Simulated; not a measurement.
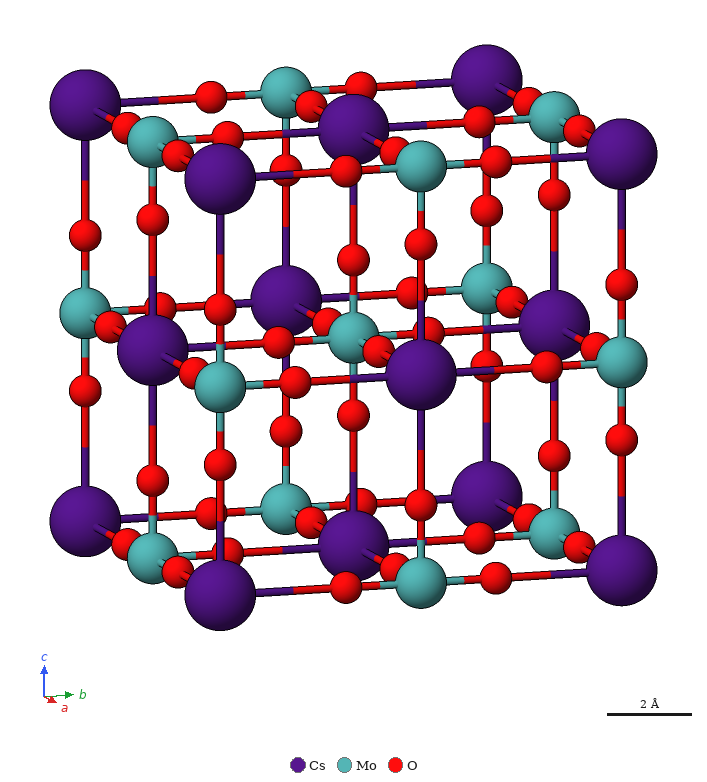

The structure (ball-and-stick view of the cell 4 times as large as that of the calculation, set on its symmetry axes, seen slightly off an axis). An atom can appear more than once, as a periodic image.

## Single-point calculation, with input and output: CsMoO₆

- system: CsMoO₆ (Fm-3m, 8 atoms in the cell)
- method: DFT, PBE, plane waves, PAW

The structure was made by swapping elements on the sites of another compound; it need not be a known phase. The run did not end well.

Input file
```yaml
crystal:
  lattice:
    - [0.0, 5.0487495286, 5.0487495286]
    - [5.0487495286, 0.0, 5.0487495286]
    - [5.0487495286, 5.0487495286, 0.0]
  atoms:
    - { symbol: Cs, position: [0.0, 0.0, 0.0] }
    - { symbol: Mo, position: [0.5, 0.5, 0.5] }
    - { symbol: O, position: [0.3133381217, 0.3133381217, 0.6866618783] }
    - { symbol: O, position: [0.6866618783, 0.6866618783, 0.3133381217] }
    - { symbol: O, position: [0.6866618783, 0.3133381217, 0.3133381217] }
    - { symbol: O, position: [0.3133381217, 0.6866618783, 0.6866618783] }
    - { symbol: O, position: [0.3133381217, 0.6866618783, 0.3133381217] }
    - { symbol: O, position: [0.6866618783, 0.3133381217, 0.6866618783] }
  symmetry: { detect: false }
basis:
  ecutwfc: 420
kpoints:
  mp_grid: { grid: [6, 6, 6] }
hamiltonian:
  xc: pbe
scf:
  occupations: { method: gaussian, width: 0.1 }
  n_extra_bands: 32
output:
  forces: true
  eigenvalues: true
  stress: true
```

Machine: 1 thread of Arm Neoverse V1, 24 GiB of memory available, shared host.

Launch command:
```bash
dft run input.yaml --threads 1 --pin off --max-ram 2560MiB --backend cpu --events-out ev --progress --plain --runs-dir out
```

Output
```
scf.n_extra_bands = 32 over 30 filled bands (N_el = 59.0): the run solves 62 bands
Engine: dft, aarch64-unknown-linux-gnu
Pseudopotentials: kind: paw
Pseudopotential: Cs, paw, valence charge 9, recommended cutoff 420 eV (normal), Cs.paw
Pseudopotential: Mo, paw, valence charge 14, recommended cutoff 420 eV (normal), Mo.paw
Pseudopotential: O, paw, valence charge 6, recommended cutoff 420 eV (normal), O.paw
Functional definition: PBE
  parameter kappa = 0.804
  parameter beta = 0.06672455060314922
  exchange = pbe_x(kappa = kappa, mu = beta*pi^2/3)
  correlation = pbe_c(beta = beta)
Crystal: 8 atoms, lattice volume = 257.384 Å³
Basis set: ecut = 420 eV, 5029 PW (Γ), exchange–correlation on 96×96×96 points (8 copies of the dense FFT grid, shifted against one another)
Bands: 62, of which v1, the nominal top of the filled ones, is band 30 counted from 1 (29 counted from 0)
Symmetry: 1 space group operations
k-points: 112 of 216 (time reversal used)
Non-local potential: Cs, projectors of the file, l = 0: 3, l = 1: 2, l = 2: 2, l = 3: 2
Non-local potential: Mo, projectors of the file, l = 0: 3, l = 1: 2, l = 2: 2, l = 3: 1
Non-local potential: O, projectors of the file, l = 0: 2, l = 1: 2, l = 2: 1
PAW form: soft (Blöchl's): semilocal exchange-correlation on the pseudo side does not see the compensation charge
PAW one-centre angular grid: Cs, 194 points (default); XC on 64 Gauss nodes
PAW one-centre angular grid: Mo, 590 points (default); XC on 64 Gauss nodes
PAW one-centre angular grid: O, 110 points (default); XC on 64 Gauss nodes
Initial density: superposition of atomic densities (neutral atoms: chi_scale 0, normalization atom), corrected by the library's trained network
Initial wavefunctions: pseudopotential atomic-orbital guess
Functional: x = pbe(κ = 0.804, μ = 0.2195149727645171), c = pbe(β = 0.06672455060314922)
SCF iter   1: F=—  HF=-14019.925548 eV  |F-HF|=—  |Δ(HF+E_count)|=         —  Δρ=1.14e-2  dr2=1.56e-1  ethr=1.77e-3  ⟨swp⟩=5.1  Hψ=29644  notcnv=0  defer=2253
preconditioner: auto → LDOS  [insulator: Δε(μ)=0.416 eV  Ē_g=16.355 eV  σ=0.100 eV  W_gap=0.67  n_scr=50 (ndim 8)  ℏωp=16.5 eV  f_vac=0.452  D(μ)=20.59/eV (n_scr^D=258)  ε∞_Penn≈2.0  β→1.0]
SCF iter   2: F=—  HF=-14019.934622 eV  |F-HF|=—  |Δ(HF+E_count)|=   9.07e-3  Δρ=9.14e-3  dr2=3.08e-1  ethr=2.64e-4  ⟨swp⟩=2.0  Hψ=12205  notcnv=0  defer=2803
SCF iter   3: F=—  HF=-14019.901070 eV  |F-HF|=—  |Δ(HF+E_count)|=   3.36e-2  Δρ=4.56e-3  dr2=1.05e-1  ethr=2.64e-4  ⟨swp⟩=2.0  Hψ=8282  notcnv=0  defer=2803
SCF iter   4: F=—  HF=-14019.882311 eV  |F-HF|=—  |Δ(HF+E_count)|=   1.88e-2  Δρ=1.81e-3  dr2=1.37e-2  ethr=1.77e-4  ⟨swp⟩=2.0  Hψ=7134  notcnv=0  defer=2821
```

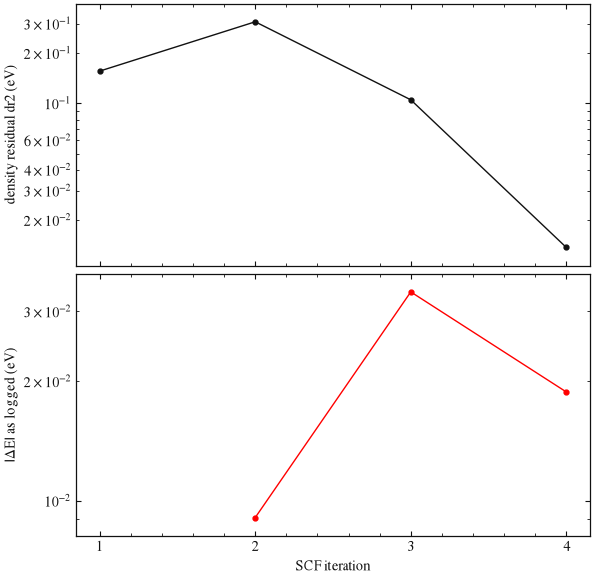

Convergence of the self-consistent field: density residual dr2 and size of the energy change against the SCF iteration. The run ended after 4 iterations.

```
Error: SIGTERM received: cancelled by the caller after 4 completed SCF iterations
```

What the run reported

- outcome: stopped at the time limit
- space group (tolerance 0.01 Å): Fm-3m (225)
- wall time: 53 s
- peak memory: 1.4 GiB

Settings chosen away from the usual ones: scf.n_extra_bands set to 32; crystal.symmetry set to {"detect": false}. The run was cut off by its time limit, so the output is incomplete.
